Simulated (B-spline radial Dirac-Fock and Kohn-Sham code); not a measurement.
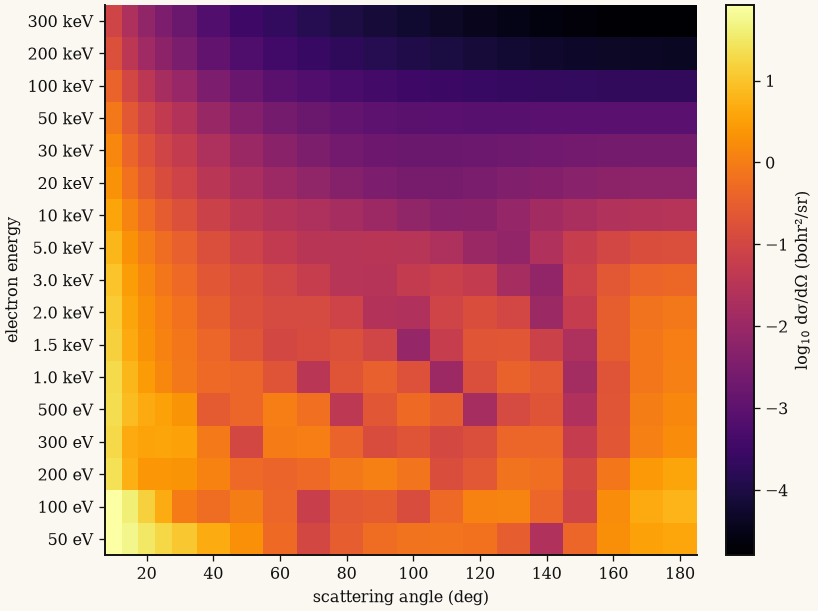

A map of the differential cross section for elastic electron scattering over angle and energy (one row an energy, not to scale). It refers to neutral mendelevium. The calculation used Dirac partial waves in the static Dirac–Fock field with Furness–McCarthy exchange, no polarisation or absorption (a B-spline radial code).

Question: At which energies and angles does the cross section have minima?

Answer: The deepest dip lies at 50.0 eV and 140° (0.023 bohr²/sr). Marked minima (at least 40 % below the values at larger angles) show at 50 eV (70° and 140°); 100 eV (40°, 70°, 100° and 150°); 200 eV (60°, 110° and 150°); 300 eV (50°, 90°, 110° and 150°); 500 eV (40°, 80°, 120° and 150°), and at further energies up to 20 keV; above that any minima are shallower. At 90° the cross section goes from 0.54 bohr²/sr at 50 eV to 7.7 × 10⁻⁵ at 300 keV. The model is rough under about 200 eV.
